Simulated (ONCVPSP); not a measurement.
**Cf: pseudopotential generation**

System: californium (Cf, Z = 98), core [Xe] 4f14 5d10, reference valence 5f10 6s2 6p6 7s2, valence charge 20.
Method: ONCV potential, PBE, non-relativistic, made with ONCVPSP 4.0.1.

### Results in brief

- outcome: generated, with a ghost state
- cutoffs needed: 66 Ha and 75 Ha (the cutoffs at which the residual kinetic energy of the hardest occupied pseudo-wave falls to 1 and 0.1 mHa per electron)
- ghost test: GHOST(-) flagged for s at -332.8 eV, p at -108.9 eV; GHOST(+) flagged for s at 63.9 eV, d at 90.5 eV
- largest excitation error: -69 meV (all-electron minus pseudo) for 5f9 6s2 6p6 7s0, out of 4 test configurations
- rms error of d²Exc/dni dnj: 4.78 mHa without and 1.97 mHa with the model core
- clearest signs, in the scattering phases, of states that the all-electron atom lacks: s near 2.3 Ha
- range over which the phases arctan(r R′/R) at the test radius agree within 0.05 rad (a looser test near the poles than one of phase shifts): s: up to about 1.9 Ha; p: up to about 4.8 Ha; d: up to about 3.3 Ha; f: over the whole range computed
- hardware: 1 CPU thread, shared host
- wall time: 4.5 s

### Remarks

The potential has a bound ghost state, so it can't be used as it stands. Warnings of the program, in the generation or the tests: wellstate: moderately localized bound state found for n= 6 l= 2.

### The input
```
# ATOM AND REFERENCE CONFIGURATION
# atsym  z   nc   nv     iexc    psfile
  Cf 98.00   13    4        4      upf
#
#   n    l    f
    1    0    2.00
    2    0    2.00
    2    1    6.00
    3    0    2.00
    3    1    6.00
    3    2   10.00
    4    0    2.00
    4    1    6.00
    4    2   10.00
    4    3   14.00
    5    0    2.00
    5    1    6.00
    5    2   10.00
    5    3   10.00
    6    0    2.00
    6    1    6.00
    7    0    2.00
#
# PSEUDOPOTENTIAL AND OPTIMIZATION
# lmax
    3
#
#   l,   rc,      ep,       ncon, nbas, qcut
    0    2.55    0.00    4    8    3.80
    1    1.75    0.00    4    7    4.70
    2    1.90    0.21    5    8    4.00
    3    1.20    0.00    4    9   12.20
#
# LOCAL POTENTIAL
# lloc, lpopt,  rc(5),   dvloc0
    4    5    1.00    1.00
#
# VANDERBILT-KLEINMAN-BYLANDER PROJECTORs
# l, nproj, debl
    0    2    2.50
    1    2    1.70
    2    2    3.60
    3    2    1.00
#
# MODEL CORE CHARGE
# icmod, fcfact, rcfact
    1    0.20    0.00
#
# LOG DERIVATIVE ANALYSIS
# epsh1, epsh2, depsh
   -3.00    5.00    0.02
#
# OUTPUT GRID
# rlmax, drl
    6.00    0.01
#
# TEST CONFIGURATIONS
# ncnf
    4
# nvcnf
#   n    l    f
    4
    5    3   10.00
    6    0    2.00
    6    1    6.00
    7    0    1.00
#
    4
    5    3   10.00
    6    0    2.00
    6    1    6.00
    7    0    0.00
#
    4
    5    3    9.00
    6    0    2.00
    6    1    6.00
    7    0    0.00
#
    4
    5    3   11.00
    6    0    2.00
    6    1    6.00
    7    0    0.00
#
```

The log's header says scalar-relativistic, as this program prints it for non-relativistic runs too.

Run as:
```bash
oncvpspnr.x < Cf.dat > Cf.out
```

### Output (extracts)
```
ONCVPSP  (Optimized Norm-Conservinng Vanderbilt PSeudopotential)
scalar-relativistic version 4.0.1

#   n    l    f        energy (Ha)
    1    0    2.00    -4.2094466E+03
    2    0    2.00    -7.3939318E+02
    2    1    6.00    -7.1693142E+02
    3    0    2.00    -1.9005791E+02
    3    1    6.00    -1.7891408E+02
    3    2   10.00    -1.5809233E+02
    4    0    2.00    -4.9372687E+01
    4    1    6.00    -4.4109348E+01
    4    2   10.00    -3.4263471E+01
    4    3   14.00    -2.0524627E+01
    5    0    2.00    -1.0683432E+01
    5    1    6.00    -8.5623562E+00
    5    2   10.00    -4.8096487E+00
    5    3   10.00    -4.4742872E-01
    6    0    2.00    -1.3935903E+00
    6    1    6.00    -8.2413256E-01
    7    0    2.00    -1.2138438E-01

Reference configufation results
  iterations    31
  all-electron total energy (Ha)   -2.98220326D+04

Begin loop to  construct optimized pseudo wave functions
and semi-local pseudopoentials for all angular momenta

Calculating optimized projector #   1

 for l=   0

    Fraction of norm inside rc  0.958918
    Optimizing pswf for qcut=   3.80 a_B^-1,  ecut=   7.22 Ha
    Residual kinetic energy error=  1.39D-04 Ha

    Energy error per electron        Cutoff
         Ha          eV             Ha
         0.01000     0.27211        2.31
         0.00100     0.02721        5.58
         0.00010     0.00272        8.31
         0.00001     0.00027       26.40

Calculating optimized projector #   2

 for l=   0

    Fraction of norm inside rc  0.059334
    Optimizing pswf for qcut=   3.80 a_B^-1,  ecut=   7.22 Ha
    Residual kinetic energy error=  1.12D-04 Ha

    Energy error per electron        Cutoff
         Ha          eV             Ha
         0.01000     0.27211        1.63
         0.00100     0.02721        5.18
         0.00010     0.00272        7.46
         0.00001     0.00027       23.59

   Wellstate for l =  1  n =  7
     eigenvalue =   0.8759
     asymptotic potential =   1.3759
     half-point radius =  3.0279

Calculating optimized projector #   1

 for l=   1

    Fraction of norm inside rc  0.532882
    Optimizing pswf for qcut=   4.70 a_B^-1,  ecut=  11.07 Ha
    Residual kinetic energy error=  5.55D-03 Ha

    Energy error per electron        Cutoff
         Ha          eV             Ha
         0.01000     0.27211        9.74
         0.00100     0.02721       33.79
         0.00010     0.00272       46.34
         0.00001     0.00027       54.67

Calculating optimized projector #   2

 for l=   1

    Fraction of norm inside rc  0.158435
    Optimizing pswf for qcut=   4.70 a_B^-1,  ecut=  11.07 Ha
    Residual kinetic energy error=  5.63D-03 Ha

    Energy error per electron        Cutoff
         Ha          eV             Ha
         0.01000     0.27211        9.97
         0.00100     0.02721       20.58
         0.00010     0.00272       42.94
         0.00001     0.00027       67.40

WARNING wellstate: moderately localized bound state found for n= 6 l=  2
WARNING scattering state with energy  0.05000000
WARNING will be used for the first projector

   Wellstate for l =  2  n =  6
     eigenvalue =   0.0500
     asymptotic potential =   0.5500
     half-point radius =  2.9680

   Wellstate for l =  2  n =  8
     eigenvalue =   3.6500
     asymptotic potential =   4.1500
     half-point radius =  3.2858

Calculating optimized projector #   1

 for l=   2

    Fraction of norm inside rc  0.353877
    Optimizing pswf for qcut=   4.00 a_B^-1,  ecut=   7.99 Ha
    Residual kinetic energy error=  5.39D-04 Ha

    Energy error per electron        Cutoff
         Ha          eV             Ha
         0.01000     0.27211        4.59
         0.00100     0.02721        6.41
         0.00010     0.00272       21.49
         0.00001     0.00027       42.36

Calculating optimized projector #   2

 for l=   2

    Fraction of norm inside rc  0.117131
    Optimizing pswf for qcut=   4.00 a_B^-1,  ecut=   7.99 Ha
    Residual kinetic energy error=  1.90D-02 Ha

    Energy error per electron        Cutoff
         Ha          eV             Ha
         0.01000     0.27211       18.84
         0.00100     0.02721       71.99
         0.00010     0.00272       82.93
         0.00001     0.00027       90.43

   Wellstate for l =  3  n =  6
     eigenvalue =   0.5526
     asymptotic potential =   1.0526
     half-point radius =  5.2434

Calculating optimized projector #   1

 for l=   3

    Fraction of norm inside rc  0.674539
    Optimizing pswf for qcut=  12.18 a_B^-1,  ecut=  74.22 Ha
    Residual kinetic energy error=  9.80D-05 Ha

    Energy error per electron        Cutoff
         Ha          eV             Ha
         0.01000     0.27211       56.32
         0.00100     0.02721       65.74
         0.00010     0.00272       75.33
         0.00001     0.00027      225.10

Calculating optimized projector #   2

 for l=   3

    Fraction of norm inside rc  0.031426
    Optimizing pswf for qcut=  12.18 a_B^-1,  ecut=  74.22 Ha
    Residual kinetic energy error=  8.50D-06 Ha

    Energy error per electron        Cutoff
         Ha          eV             Ha
         0.01000     0.27211       42.42
         0.00100     0.02721       55.73
         0.00010     0.00272       65.78
         0.00001     0.00027       74.04

Construct Vanderbilt / Kleinmman-Bylander projectors

B matrix Hermiticity error, ll=   0
   1   2    9.4736E-09

  Orthonormal projector coefficients  1.7057E+01  1.0380E+00

B matrix Hermiticity error, ll=   1
   1   2    2.8563E-08

  Orthonormal projector coefficients  1.4274E+01  1.5926E+00

B matrix Hermiticity error, ll=   2
   1   2   -3.5802E-08

  Orthonormal projector coefficients  1.1011E+01  1.6855E+00

B matrix Hermiticity error, ll=   3
   1   2   -7.0953E-09

  Orthonormal projector coefficients -4.2251E+00 -1.9640E+00

Model core correction analysis
  based on d2Exc/dn_idn_j

d2excae - all-electron derivatives

   -1.626524D-02   -1.086895D-02   -8.542621D-03   -6.080372D-04
   -1.086556D-02   -2.073989D-02   -1.894161D-02   -8.191794D-04
   -8.548859D-03   -1.898454D-02   -1.882523D-02   -7.309326D-04
   -6.418171D-04   -9.444138D-04   -9.324127D-04   -1.290168D-04

d2excps - pseudofunction derivatives with no core correction

   -3.122659D-02   -1.856197D-02   -1.107015D-02   -1.140080D-03
   -1.855900D-02   -1.885637D-02   -1.727621D-02   -8.336971D-04
   -1.107651D-02   -1.731939D-02   -1.971261D-02   -6.339762D-04
   -1.174221D-03   -9.600443D-04   -8.374632D-04   -1.322866D-04

rms 2nd derivative error    4.779238E-03

Polynomial model core charge

d2excps - pseudofunction derivatives with core correction

   -1.957183D-02   -1.331732D-02   -9.521178D-03   -7.359280D-04
   -1.331404D-02   -1.596888D-02   -1.624612D-02   -6.201870D-04
   -9.527415D-03   -1.628891D-02   -1.910488D-02   -5.680179D-04
   -7.697085D-04   -7.454136D-04   -7.694964D-04   -1.155159D-04

rms 2nd derivative error    1.974464E-03

Pseudoatom total energy -126.757708

Diagnostic tests using Vanderbilt-Kleinman-Bylander pseudopotentials
  1 or more projectors used as specified by nproj input data

   l    rcore       rmatch      e in        delta e   norm test  slope test

   0   2.5568993   2.6345323  -1.3935903   0.0000002   1.0000005   1.0000006
   0   2.5568993   2.6345323  -0.1213844   0.0000000   1.0000000   1.0000000

   1   1.7540455   1.8073021  -0.8241326   0.0000000   1.0000000   1.0000000
   1   1.7540455   1.8073021   0.8758674  -0.0000001   1.0000001   1.0000001

   2   1.9072717   1.9651806   0.0500000   0.0000000   1.0000000   1.0000000
   2   1.9072717   1.9651806   3.6500000   0.0000000   0.9999998   0.9999998

   3   1.2032838   1.2398181  -0.4474287  -0.0000000   1.0000000   1.0000000
   3   1.2032838   1.2398181   0.5525713   0.0000000   1.0000000   1.0000000

 Testing for bound ghosts
   n   l    E NL Schr. Eq   E Basis Diag.   E Cutoff

       0                      -12.231850     40.50  WARNING - GHOST(-)
   1   0       -1.393590       -1.393583     40.50
   2   0       -0.121384       -0.100816     40.50

       1                       -4.000260     72.05  WARNING - GHOST(-)
   2   1       -0.824133       -0.823514     72.05

   3   2       -0.088663       -0.062517     94.30

   4   3       -0.447429       -0.443686    340.85

 Testing for highly-localized positive-energy ghosts
       l    <radius>/rc     E Basis Diag.   E Cutoff

       0        0.789802        2.349162     40.50  WARNING - GHOST(+)

       2        0.308578        3.325777     94.30  WARNING - GHOST(+)

Test configuration 0

   n   l     f        eae           eps        diff
   1   0  2.0000-4209.44663255
   2   0  2.0000 -739.39317866
   2   1  6.0000 -716.93141923
   3   0  2.0000 -190.05791403
   3   1  6.0000 -178.91408498
   3   2 10.0000 -158.09233235
   4   0  2.0000  -49.37268749
   4   1  6.0000  -44.10934772
   4   2 10.0000  -34.26347083
   4   3 14.0000  -20.52462738
   5   0  2.0000  -10.68343184
   5   1  6.0000   -8.56235619
   5   2 10.0000   -4.80964873
   5   3 10.0000   -0.44742872   -0.44742874   -1.14D-08
   6   0  2.0000   -1.39359028   -1.39359009    1.89D-07
   6   1  6.0000   -0.82413256   -0.82413255    8.31D-09
   7   0  2.0000   -0.12138438   -0.12138438    0.00D+00

    Total energies and differences
      AE_ref= -2.98220326D+04  AE_tst= -2.98220326D+04  dif=  0.00D+00
      PS_ref= -1.26757708D+02  PS_tst= -1.26757708D+02  dif=  5.68D-14
      PSP excitation error= -5.68D-14

Test configuration 1

   n   l     f        eae           eps        diff
   1   0  2.0000-4209.66133784
   2   0  2.0000 -739.60755803
   2   1  6.0000 -717.14584306
   3   0  2.0000 -190.27209174
   3   1  6.0000 -179.12827001
   3   2 10.0000 -158.30653250
   4   0  2.0000  -49.58687182
   4   1  6.0000  -44.32353278
   4   2 10.0000  -34.47765535
   4   3 14.0000  -20.73879283
   5   0  2.0000  -10.89753560
   5   1  6.0000   -8.77646546
   5   2 10.0000   -5.02376190
   5   3 10.0000   -0.66127592   -0.66175689   -4.81D-04
   6   0  2.0000   -1.60701744   -1.60720234   -1.85D-04
   6   1  6.0000   -1.03660036   -1.03653110    6.93D-05
   7   0  1.0000   -0.28544251   -0.28545401   -1.15D-05

    Total energies and differences
      AE_ref= -2.98220326D+04  AE_tst= -2.98218308D+04  dif=  2.02D-01
      PS_ref= -1.26757708D+02  PS_tst= -1.26555983D+02  dif=  2.02D-01
      PSP excitation error= -3.83D-06

Test configuration 2

   n   l     f        eae           eps        diff
   1   0  2.0000-4209.91439157
   2   0  2.0000 -739.85997008
   2   1  6.0000 -717.39834202
   3   0  2.0000 -190.52410627
   3   1  6.0000 -179.38029842
   3   2 10.0000 -158.55859043
   4   0  2.0000  -49.83891420
   4   1  6.0000  -44.57557649
   4   2 10.0000  -34.72969771
   4   3 14.0000  -20.99079547
   5   0  2.0000  -11.14945539
   5   1  6.0000   -9.02840068
   5   2 10.0000   -5.27572042
   5   3 10.0000   -0.91270293   -0.91425108   -1.55D-03
   6   0  2.0000   -1.85747562   -1.85804149   -5.66D-04
   6   1  6.0000   -1.28480906   -1.28464122    1.68D-04

    Total energies and differences
      AE_ref= -2.98220326D+04  AE_tst= -2.98214550D+04  dif=  5.78D-01
      PS_ref= -1.26757708D+02  PS_tst= -1.26180068D+02  dif=  5.78D-01
      PSP excitation error= -3.78D-05

Test configuration 3

   n   l     f        eae           eps        diff
   1   0  2.0000-4210.54193883
   2   0  2.0000 -740.50032266
   2   1  6.0000 -718.03624708
   3   0  2.0000 -191.17379626
   3   1  6.0000 -180.02973274
   3   2 10.0000 -159.20754172
   4   0  2.0000  -50.48344763
   4   1  6.0000  -45.22010082
   4   2 10.0000  -35.37441110
   4   3 14.0000  -21.63711870
   5   0  2.0000  -11.78062665
   5   1  6.0000   -9.65677965
   5   2 10.0000   -5.89592144
   5   3  9.0000   -1.49244347   -1.49607200   -3.63D-03
   6   0  2.0000   -2.36315369   -2.38040102   -1.72D-02
   6   1  6.0000   -1.76332599   -1.76088795    2.44D-03

    Total energies and differences
      AE_ref= -2.98220326D+04  AE_tst= -2.98202568D+04  dif=  1.78D+00
      PS_ref= -1.26757708D+02  PS_tst= -1.24979405D+02  dif=  1.78D+00
      PSP excitation error= -2.55D-03

Test configuration 4

   n   l     f        eae           eps        diff
   1   0  2.0000-4209.35916255
   2   0  2.0000 -739.29391313
   2   1  6.0000 -716.83432008
   3   0  2.0000 -189.95002906
   3   1  6.0000 -178.80648243
   3   2 10.0000 -157.98527084
   4   0  2.0000  -49.26774049
   4   1  6.0000  -44.00441890
   4   2 10.0000  -34.15842168
   4   3 14.0000  -20.41835854
   5   0  2.0000  -10.58599157
   5   1  6.0000   -8.46697372
   5   2 10.0000   -4.72039607
   5   3 11.0000   -0.39275159   -0.39310318   -3.52D-04
   6   0  2.0000   -1.39361891   -1.38315254    1.05D-02
   6   1  6.0000   -0.84655511   -0.84801467   -1.46D-03

    Total energies and differences
      AE_ref= -2.98220326D+04  AE_tst= -2.98221020D+04  dif= -6.94D-02
      PS_ref= -1.26757708D+02  PS_tst= -1.26827989D+02  dif= -7.03D-02
      PSP excitation error=  8.44D-04
```

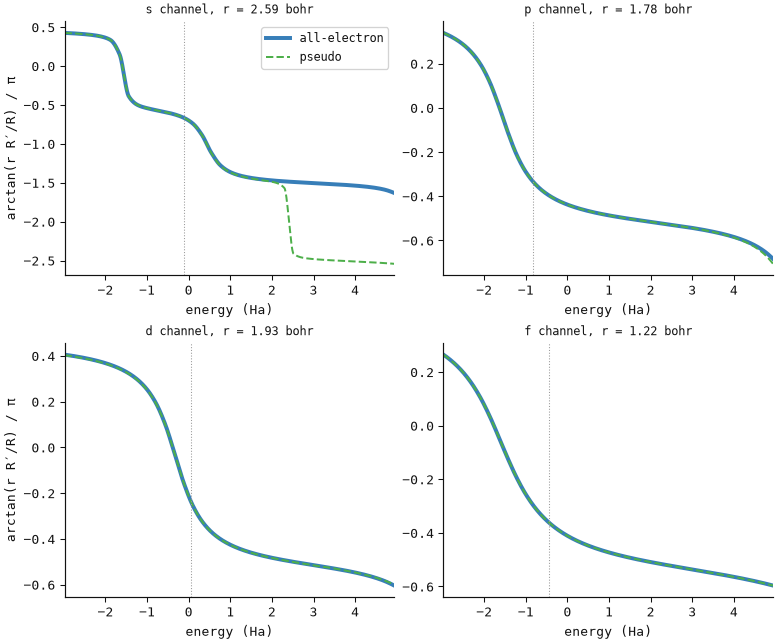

Figure 1. Unwrapped phase arctan(r R′/R) in units of π against energy, all-electron (solid) and pseudo (dashed); the pseudo phase is matched to the all-electron one at the reference energy. Here R(r) is the radial function. A near-vertical step is a level narrower than the spacing of the points behind the curves. The dotted line marks the reference energy of the channel.

- Ghost states: Going away from the reference energies, the phases part by more than π/2 in: s at about 2.4 Ha (above its reference energy, pseudo phase lower, at the flagged ghost). Such a step is either a state that only one of the two atoms has or an ordinary level shifted in energy. The separate test gives: GHOST(-) flagged for s at -332.8 eV, p at -108.9 eV; GHOST(+) flagged for s at 63.9 eV, d at 90.5 eV. The bound ghosts lie below the range of the plot.
- Range over which the phases agree within 0.05 rad: s: up to about 1.9 Ha; p: up to about 4.8 Ha; d: up to about 3.3 Ha; f: over the whole range drawn.
- First channel to depart above its reference energy: the s channel: its phase error passes 0.05 rad 2.1 Ha above its reference energy, against 3.2 Ha for d.

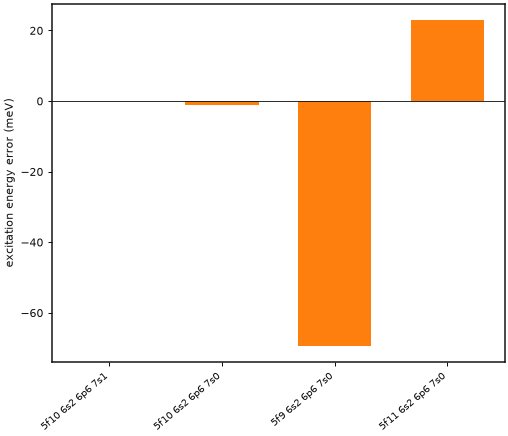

Figure 2. Errors, all-electron minus pseudo, of the energies of valence configurations relative to the unpolarised reference 5f10 6s2 6p6 7s2.

- Worst configuration: 5f9 6s2 6p6 7s0 (charge +3): the error is -69 meV on an all-electron energy of +48.32 eV relative to the reference, or 0.14 %.
- Configurations within 10 meV and within 50 meV: 2 and 3 of 4. The potential isn't sound: its ghost test gives GHOST(-) flagged for s at -332.8 eV, p at -108.9 eV; GHOST(+) flagged for s at 63.9 eV, d at 90.5 eV.

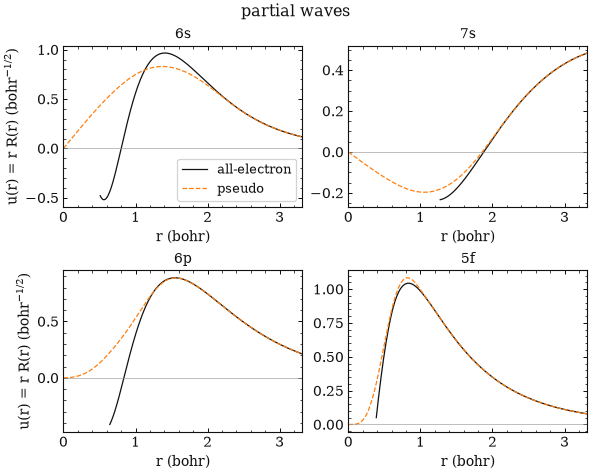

Figure 3. All-electron valence functions (solid) with their pseudo partners (dashed). The innermost oscillations of some all-electron curves aren't drawn. Reference configuration 5f10 6s2 6p6 7s2.

- Matching radii: 6s at 2.55 bohr; 7s at 2.55 bohr; 6p at 1.75 bohr; 5f at 1.20 bohr. The curves merge smoothly, so the plot gives these only roughly.
- Nodes of the pseudo-waves: 6s has no node; 7s has a node at about 1.9 bohr; 6p has no node; 5f has no node. A node in 7s is expected, since a lower shell of the same l is also in the valence and the two must stay orthogonal.

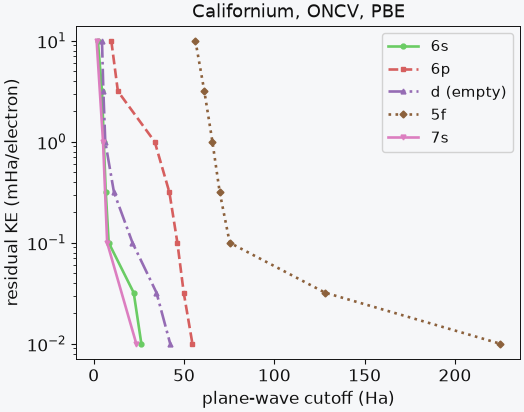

Figure 4. Residual kinetic energy of the pseudo-waves (the first of each channel, and further valence shells) beyond the plane-wave cutoff, as the generator prints it.

- Cutoffs for the occupied states: 66 Ha for 1 mHa and 75 Ha for 0.1 mHa per electron. The first is set by 5f.
- Cutoffs for 1 mHa per electron: 5f: 66 Ha; 6p: 34 Ha; d (empty): 6.4 Ha; 6s: 5.6 Ha; 7s: 5.2 Ha.
- Hardest wave at 1 mHa per electron: 5f, with rc = 1.20 bohr and qcut = 12.2 1/bohr. The optimisation minimises, but can't always remove, the kinetic energy above qcut²/2 = 74.4 Ha, and a larger rc would as a rule soften the wave at some cost in transferability.
